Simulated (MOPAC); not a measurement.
# CH8NSi2: geometry relaxation (part 1 of 3)

- system: CH8NSi2, multiplicity 2
- method: PM6-DH+, unrestricted, dispersion DH+ (MOPAC 23.2.5)

The atoms were displaced at random from an optimised geometry.

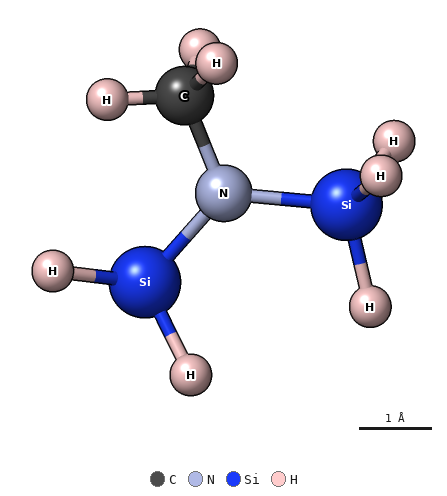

The structure as given in the input (ball-and-stick view, seen at a tilt). Bond lengths as drawn: C–H 1.07 to 1.12 Å, C–N 1.49 Å, H–Si 1.47 to 1.50 Å and N–Si 1.72 to 1.74 Å.

**Input file (run.mop)**
```
PM6-DH+ GRADIENTS DOUBLET BONDS CHARGE=0 DISP GNORM=0.01 CYCLES=300 UHF THREADS=1 AUX(PRECISION=6)
CH8NSi2 charge 0

C -0.541432 1 1.340108 1 -0.238150 1
N -0.104521 1 -0.028213 1 0.140562 1
Si -0.696293 1 -0.676611 1 1.637827 1
Si 0.760688 1 -0.918376 1 -1.050719 1
H -1.324321 1 1.308411 1 -0.967746 1
H -0.849114 1 1.894571 1 0.651357 1
H 0.323532 1 1.909806 1 -0.670480 1
H -0.675450 1 0.405789 1 2.671239 1
H 0.161337 1 -1.809333 1 1.999781 1
H -0.012171 1 -1.048387 1 -2.300119 1
H 2.029601 1 -0.184097 1 -1.390705 1
H 1.070350 1 -2.252969 1 -0.482066 1
```

Hardware: 1 thread of Arm Neoverse N1, 16 GiB of memory available, shared host.

Run as:
```bash
mopac run.mop
```

**The program's output**
```
MOPAC v23.2.5
PM6-DH+ CALCULATION RESULTS

 *  PM6-DH+    - CORRECT DISPERSION AND HYDROGEN BOND TERMS USING PM6-DH+
 *  DOUBLET    - SPIN STATE DEFINED AS A DOUBLET
 *  UHF        - UNRESTRICTED HARTREE-FOCK CALCULATION
 *
 *
 *
 *                 CHARGE ON SYSTEM = 0
 *
 *
 *
 *  THREADS=1  - MULTI-THREADING NOT USED
 *  CYCLES=    - DO A MAXIMUM OF 300 STEPS
 *  GNORM      - EXIT WHEN GRADIENT NORM DROPS BELOW 0.010
 *  AUX        - OUTPUT AUXILIARY INFORMATION
 *  GRADIENTS  - ALL GRADIENTS TO BE PRINTED
 *  DISP       - PRINT DISPERSION AND HYDROGEN BOND ENERGIES
 *  BONDS      - FINAL BOND-ORDER MATRIX TO BE PRINTED
PM6-DH+ GRADIENTS DOUBLET BONDS CHARGE=0 DISP GNORM=0.01 CYCLES=300 UHF THREADS=1 AUX(PRECISION=6)
 CH8NSi2 charge 0

   ATOM   CHEMICAL          X               Y               Z
  NUMBER   SYMBOL      (ANGSTROMS)     (ANGSTROMS)     (ANGSTROMS)

     1       C         -0.54143200  *   1.34010800  *  -0.23815000  *
     2       N         -0.10452100  *  -0.02821300  *   0.14056200  *
     3      Si         -0.69629300  *  -0.67661100  *   1.63782700  *
     4      Si          0.76068800  *  -0.91837600  *  -1.05071900  *
     5       H         -1.32432100  *   1.30841100  *  -0.96774600  *
     6       H         -0.84911400  *   1.89457100  *   0.65135700  *
     7       H          0.32353200  *   1.90980600  *  -0.67048000  *
     8       H         -0.67545000  *   0.40578900  *   2.67123900  *
     9       H          0.16133700  *  -1.80933300  *   1.99978100  *
    10       H         -0.01217100  *  -1.04838700  *  -2.30011900  *
    11       H          2.02960100  *  -0.18409700  *  -1.39070500  *
    12       H          1.07035000  *  -2.25296900  *  -0.48206600  *

          CARTESIAN COORDINATES

    NO.       ATOM           X           Y           Z

     1         C         -0.5414      1.3401     -0.2382
     2         N         -0.1045     -0.0282      0.1406
     3        Si         -0.6963     -0.6766      1.6378
     4        Si          0.7607     -0.9184     -1.0507
     5         H         -1.3243      1.3084     -0.9677
     6         H         -0.8491      1.8946      0.6514
     7         H          0.3235      1.9098     -0.6705
     8         H         -0.6754      0.4058      2.6712
     9         H          0.1613     -1.8093      1.9998
    10         H         -0.0122     -1.0484     -2.3001
    11         H          2.0296     -0.1841     -1.3907
    12         H          1.0703     -2.2530     -0.4821

 "Third-Generation Hydrogen-Bonding Corrections for Semiempirical QM Methods and Force Fields"

           Empirical Formula: C H8 N Si2  =    12 atoms

      MOLECULAR POINT GROUP   :   C1

 DOUBLET STATE CALCULATION

          UHF CALCULATION, NO. OF ALPHA ELECTRONS =   13
                           NO. OF BETA  ELECTRONS =   12

          Geometry optimization using EF

          *********************************************
          *                                           *
          *                 WARNING                   *
          *                                           *
          *********************************************

          Dispersion parameters missing for Silicon

          *********************************************
          *                                           *
          *              END OF WARNING               *
          *                                           *
          *********************************************

          DIAGONAL MATRIX USED AS START HESSIAN
```

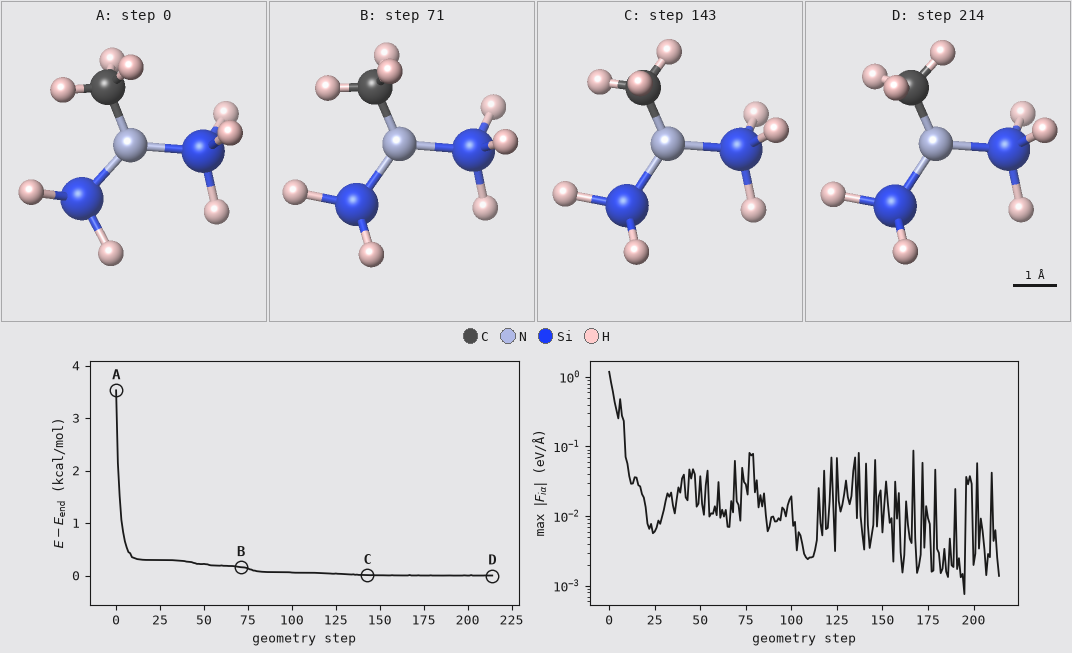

Frames of the relaxation (ball-and-stick view, seen at a tilt) above the curves, on which the letters mark them (steps are counted from 0).

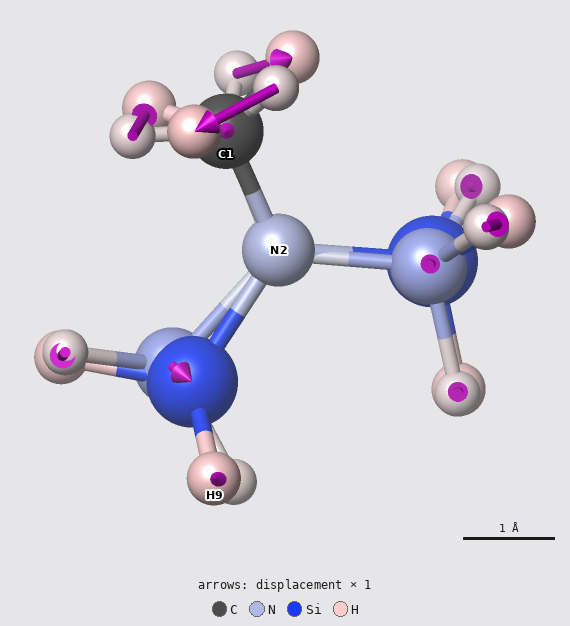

Start (faint) and end (solid) with the displacements as pink arrows, at true length (ball-and-stick view, seen at a tilt). The two geometries are laid on each other by the best rigid fit. The largest move after the best rigid fit is that of H5, 1.13 Å. By element the largest moves are H 1.13 Å, Si 0.37 Å, C 0.16 Å, N 0.07 Å. Distances before and after: N2–Si4 1.721 → 1.761 Å, C1–H5 1.071 → 1.107 Å, Si4–H11 1.505 → 1.473 Å, N2–Si3 1.736 → 1.756 Å. Among the angles that change: N2–Si3–H9 107.6° → 116.5°, Si3–N2–Si4 125.1° → 116.4°, C1–N2–Si3 117.6° → 123.4°. The energy falls by 3.53 kcal/mol in 214 geometry steps. The largest force component goes from 1.2 to 0.0014 eV/Å. (Atoms are counted from 1 in the order of the input.)

```
 CYCLE:     1 TIME:   0.016 TIME LEFT:  2.00D  GRAD.:    59.895 HEAT:  19.72257
 CYCLE:     2 TIME:   0.016 TIME LEFT:  2.00D  GRAD.:    35.168 HEAT:  18.34067
 CYCLE:     3 TIME:   0.008 TIME LEFT:  2.00D  GRAD.:    32.236 HEAT:  17.71552
 CYCLE:     4 TIME:   0.008 TIME LEFT:  2.00D  GRAD.:    23.849 HEAT:  17.25501
 CYCLE:     5 TIME:   0.016 TIME LEFT:  2.00D  GRAD.:    16.435 HEAT:  17.02221
 CYCLE:     6 TIME:   0.008 TIME LEFT:  2.00D  GRAD.:    13.965 HEAT:  16.84665
 CYCLE:     7 TIME:   0.008 TIME LEFT:  2.00D  GRAD.:    16.893 HEAT:  16.73243
 CYCLE:     8 TIME:   0.016 TIME LEFT:  2.00D  GRAD.:    14.267 HEAT:  16.64227
 CYCLE:     9 TIME:   0.008 TIME LEFT:  2.00D  GRAD.:    12.025 HEAT:  16.62015
 CYCLE:    10 TIME:   0.008 TIME LEFT:  2.00D  GRAD.:     3.950 HEAT:  16.54553
[... 195 lines of further cycles ...]
 CYCLE:   206 TIME:   0.008 TIME LEFT:  2.00D  GRAD.:     0.342 HEAT:  16.19506
 CYCLE:   207 TIME:   0.008 TIME LEFT:  2.00D  GRAD.:     0.193 HEAT:  16.19453
 CYCLE:   208 TIME:   0.008 TIME LEFT:  2.00D  GRAD.:     0.081 HEAT:  16.19488
 CYCLE:   209 TIME:   0.008 TIME LEFT:  2.00D  GRAD.:     0.158 HEAT:  16.19504
 CYCLE:   210 TIME:   0.008 TIME LEFT:  2.00D  GRAD.:     0.133 HEAT:  16.19496
 CYCLE:   211 TIME:   0.023 TIME LEFT:  2.00D  GRAD.:     1.745 HEAT:  16.19734
 CYCLE:   212 TIME:   0.008 TIME LEFT:  2.00D  GRAD.:     0.205 HEAT:  16.19483
 CYCLE:   213 TIME:   0.008 TIME LEFT:  2.00D  GRAD.:     0.264 HEAT:  16.19588
 CYCLE:   214 TIME:   0.008 TIME LEFT:  2.00D  GRAD.:     0.147 HEAT:  16.19555
 CYCLE:   215 TIME:   0.008 TIME LEFT:  2.00D  GRAD.:     0.088 HEAT:  16.19559

 HEAT OF FORMATION IS ESSENTIALLY STATIONARY

 -------------------------------------------------------------------------------
 PM6-DH+ GRADIENTS DOUBLET BONDS CHARGE=0 DISP GNORM=0.01 CYCLES=300 UHF THREADS=1 AUX(PRECISION=6)
 CH8NSi2 charge 0

     GEOMETRY OPTIMISED USING EIGENVECTOR FOLLOWING (EF).
     SCF FIELD WAS ACHIEVED

                              PM6-DH+ CALCULATION

          FINAL HEAT OF FORMATION =         16.19559 KCAL/MOL =      67.76236 KJ/MOL

          TOTAL ENERGY            =     -12822.47503 KCAL/MOL = ELECTRONIC ENERGY + CORE-CORE REPULSION
          ENERGY OF ATOMS         =      12839.44847 KCAL/MOL
                              SUM =         16.97345 KCAL/MOL
          DISPERSION ENERGY       =         -0.29472 KCAL/MOL
          MM CORRECTION FOR >N-   =         -0.48314 KCAL/MOL
                              SUM =         16.19559 KCAL/MOL = FINAL HEAT OF FORMATION

          TOTAL ENERGY            =       -556.03514 EV
          ELECTRONIC ENERGY       =      -1970.65729 EV
          CORE-CORE REPULSION     =       1414.62214 EV
          COSMO AREA              =        143.64 SQUARE ANGSTROMS
          COSMO VOLUME            =        142.31 CUBIC ANGSTROMS

          GRADIENT NORM           =          0.08804          =       0.02542 PER ATOM
          IONIZATION POTENTIAL    =          6.817797 EV
          ALPHA SOMO LUMO (EV)    =         -6.818 -0.150
          BETA  SOMO LUMO (EV)    =         -9.722 -0.821
          NO. OF ALPHA ELECTRONS  =         13
          NO. OF BETA  ELECTRONS  =         12
          MOLECULAR WEIGHT        =         90.2519         POINT GROUP:  C1

          MOLECULAR DIMENSIONS (Angstroms)

            Atom       Atom       Distance
            H    11    H     8     5.27709
            H    12    H     7     4.34994
            H     9    H    10     3.77686

          SCF CALCULATIONS        =        224

          WALL-CLOCK TIME         =      2.016 SECONDS
          COMPUTATION TIME        =      1.764 SECONDS

       FINAL  POINT  AND  DERIVATIVES

   PARAMETER     ATOM    TYPE            VALUE        GRADIENT
      1          1  C    CARTESIAN X    -0.462769      0.025637  KCAL/ANGSTROM
      2          1  C    CARTESIAN Y     1.436087      0.024217  KCAL/ANGSTROM
      3          1  C    CARTESIAN Z    -0.195588      0.030147  KCAL/ANGSTROM
      4          2  N    CARTESIAN X    -0.101850      0.004438  KCAL/ANGSTROM
      5          2  N    CARTESIAN Y     0.026959     -0.014130  KCAL/ANGSTROM
      6          2  N    CARTESIAN Z     0.120627      0.005925  KCAL/ANGSTROM
      7          3 Si    CARTESIAN X    -0.473301      0.005040  KCAL/ANGSTROM
      8          3 Si    CARTESIAN Y    -0.745079      0.004312  KCAL/ANGSTROM
      9          3 Si    CARTESIAN Z     1.653515     -0.005375  KCAL/ANGSTROM
     10          4 Si    CARTESIAN X     0.615898     -0.006646  KCAL/ANGSTROM
     11          4 Si    CARTESIAN Y    -0.998691      0.009946  KCAL/ANGSTROM
     12          4 Si    CARTESIAN Z    -1.118181      0.006456  KCAL/ANGSTROM
     13          5  H    CARTESIAN X    -0.284966     -0.009687  KCAL/ANGSTROM
     14          5  H    CARTESIAN Y     1.681281      0.014754  KCAL/ANGSTROM
     15          5  H    CARTESIAN Z    -1.260641     -0.031949  KCAL/ANGSTROM
     16          6  H    CARTESIAN X    -1.533457      0.010827  KCAL/ANGSTROM
     17          6  H    CARTESIAN Y     1.631989     -0.019168  KCAL/ANGSTROM
     18          6  H    CARTESIAN Z     0.002974     -0.007914  KCAL/ANGSTROM
     19          7  H    CARTESIAN X     0.139621     -0.022707  KCAL/ANGSTROM
     20          7  H    CARTESIAN Y     2.141577     -0.015887  KCAL/ANGSTROM
     21          7  H    CARTESIAN Z     0.406631     -0.017610  KCAL/ANGSTROM
     22          8  H    CARTESIAN X    -1.452910     -0.005731  KCAL/ANGSTROM
     23          8  H    CARTESIAN Y     0.020647      0.000035  KCAL/ANGSTROM
     24          8  H    CARTESIAN Z     2.457355     -0.000150  KCAL/ANGSTROM
     25          9  H    CARTESIAN X     0.679008      0.009633  KCAL/ANGSTROM
     26          9  H    CARTESIAN Y    -1.101287     -0.001209  KCAL/ANGSTROM
     27          9  H    CARTESIAN Z     2.509482      0.005205  KCAL/ANGSTROM
     28         10  H    CARTESIAN X    -0.278552      0.015532  KCAL/ANGSTROM
     29         10  H    CARTESIAN Y    -1.150510     -0.004011  KCAL/ANGSTROM
     30         10  H    CARTESIAN Z    -2.277929      0.017947  KCAL/ANGSTROM
     31         11  H    CARTESIAN X     1.881329     -0.019546  KCAL/ANGSTROM
     32         11  H    CARTESIAN Y    -0.426743     -0.015282  KCAL/ANGSTROM
     33         11  H    CARTESIAN Z    -1.608403      0.013830  KCAL/ANGSTROM
     34         12  H    CARTESIAN X     0.879375     -0.006792  KCAL/ANGSTROM
     35         12  H    CARTESIAN Y    -2.324775      0.016420  KCAL/ANGSTROM
     36         12  H    CARTESIAN Z    -0.517520     -0.016516  KCAL/ANGSTROM

   ATOM   CHEMICAL          X               Y               Z
  NUMBER   SYMBOL      (ANGSTROMS)     (ANGSTROMS)     (ANGSTROMS)

     1       C         -0.46276950  *   1.43608698  *  -0.19558756  *
     2       N         -0.10185001  *   0.02695861  *   0.12062714  *
     3      Si         -0.47330124  *  -0.74507863  *   1.65351462  *
     4      Si          0.61589835  *  -0.99869063  *  -1.11818054  *
     5       H         -0.28496641  *   1.68128086  *  -1.26064098  *
     6       H         -1.53345694  *   1.63198936  *   0.00297406  *
     7       H          0.13962127  *   2.14157702  *   0.40663078  *
     8       H         -1.45290971  *   0.02064681  *   2.45735495  *
     9       H          0.67900762  *  -1.10128741  *   2.50948243  *
    10       H         -0.27855238  *  -1.15050983  *  -2.27792946  *
    11       H          1.88132893  *  -0.42674326  *  -1.60840287  *
    12       H          0.87937469  *  -2.32477489  *  -0.51752018  *

                             CARTESIAN COORDINATES

   1    C       -0.462769496     1.436086979    -0.195587557
   2    N       -0.101850011     0.026958609     0.120627140
   3   Si       -0.473301235    -0.745078628     1.653514617
   4   Si        0.615898346    -0.998690629    -1.118180542
   5    H       -0.284966413     1.681280860    -1.260640976
   6    H       -1.533456938     1.631989360     0.002974061
   7    H        0.139621273     2.141577020     0.406630779
   8    H       -1.452909713     0.020646805     2.457354946
   9    H        0.679007617    -1.101287407     2.509482431
  10    H       -0.278552382    -1.150509827    -2.277929457
  11    H        1.881328932    -0.426743256    -1.608402869
  12    H        0.879374693    -2.324774895    -0.517520178

           Empirical Formula: C H8 N Si2  =    12 atoms

      MOLECULAR POINT GROUP   :   C1

          ALPHA EIGENVALUES
 -30.49376 -23.75935 -18.77183 -17.57860 -15.08910 -14.70532 -14.36379 -11.79557
 -11.52515 -11.40425 -11.07236  -9.88459  -6.81780  -0.15004   0.27812   0.95707
   1.13476   1.17552   1.27329   1.48641   1.85304   2.14414   2.32972   2.87945
   3.68647   4.21461   4.61328   4.77967   4.84206   4.89173   5.28623   5.31106
   5.41606   5.99701

           BETA EIGENVALUES
 -30.38844 -23.68485 -18.65580 -17.28778 -15.03998 -14.62260 -14.20550 -11.63242
 -11.43410 -11.32581 -10.94221  -9.72158  -0.82059   0.11535   0.40174   1.09387
   1.14370   1.21204   1.36246   1.67807   1.92319   2.21107   2.44214   2.99198
   3.85508   4.37545   4.75990   4.83919   4.87946   4.95687   5.30801   5.37061
   5.47641   6.02800

              NET ATOMIC CHARGES AND DIPOLE CONTRIBUTIONS

  ATOM NO.   TYPE          CHARGE      No. of ELECS.   s-Pop       p-Pop       d-Pop
    1          C          -0.255335        4.2553     1.07764     3.17770
    2          N          -0.590085        5.5901     1.54243     4.04766
    3         Si           0.174135        3.8259     1.33745     1.86592     0.62250
    4         Si           0.246855        3.7531     1.17123     1.80371     0.77820
    5          H           0.145619        0.8544     0.85438
    6          H           0.145260        0.8547     0.85474
    7          H           0.141481        0.8585     0.85852
    8          H           0.006139        0.9939     0.99386
    9          H           0.015546        0.9845     0.98445
   10          H          -0.013297        1.0133     1.01330
   11          H          -0.014196        1.0142     1.01420
   12          H          -0.002123        1.0021     1.00212
 DIPOLE           X         Y         Z       TOTAL
 POINT-CHG.    -0.095     0.170    -0.128     0.233
 HYBRID        -0.084     1.502    -0.027     1.505
 SUM           -0.179     1.672    -0.155     1.689

          ATOMIC ORBITAL ELECTRON POPULATIONS

     Atom    s        px        py        pz      x^2-y^2     xz        z^2       yz        xy
    1  C   1.07764   1.13784   0.89565   1.14421
    2  N   1.54243   1.54998   1.15185   1.34583
    3 Si   1.33745   0.69224   0.61596   0.55772   0.04951   0.22918   0.12202   0.12394   0.09784
    4 Si   1.17123   0.65552   0.58635   0.56184   0.17473   0.23690   0.11356   0.15144   0.10157
    5  H   0.85438
    6  H   0.85474
    7  H   0.85852
    8  H   0.99386
    9  H   0.98445
   10  H   1.01330
   11  H   1.01420
   12  H   1.00212

                    (SZ)    =    0.500000
                    (S**2)  =    0.752353

          ATOMIC ORBITAL SPIN POPULATIONS

    Atom   Total    s     px     py     pz   x^2-y^2  xz     z^2    yz     xy
         Atomic
    1  C  0.0152  0.002 -0.001  0.011  0.002
    2  N  0.0574  0.016  0.031  0.010 -0.000
    3 Si  0.8350  0.180  0.067  0.351  0.106  0.023  0.002  0.050  0.007  0.048
    4 Si  0.0033 -0.000 -0.001  0.006 -0.000 -0.001 -0.001  0.001 -0.001  0.002
    5  H  0.0005  0.001
    6  H -0.0002 -0.000
    7  H  0.0002  0.000
    8  H  0.0329  0.033
    9  H  0.0528  0.053
   10  H -0.0012 -0.001
   11  H -0.0001 -0.000
   12  H  0.0042  0.004

          BONDING CONTRIBUTION OF EACH ALPHA M.O.
```
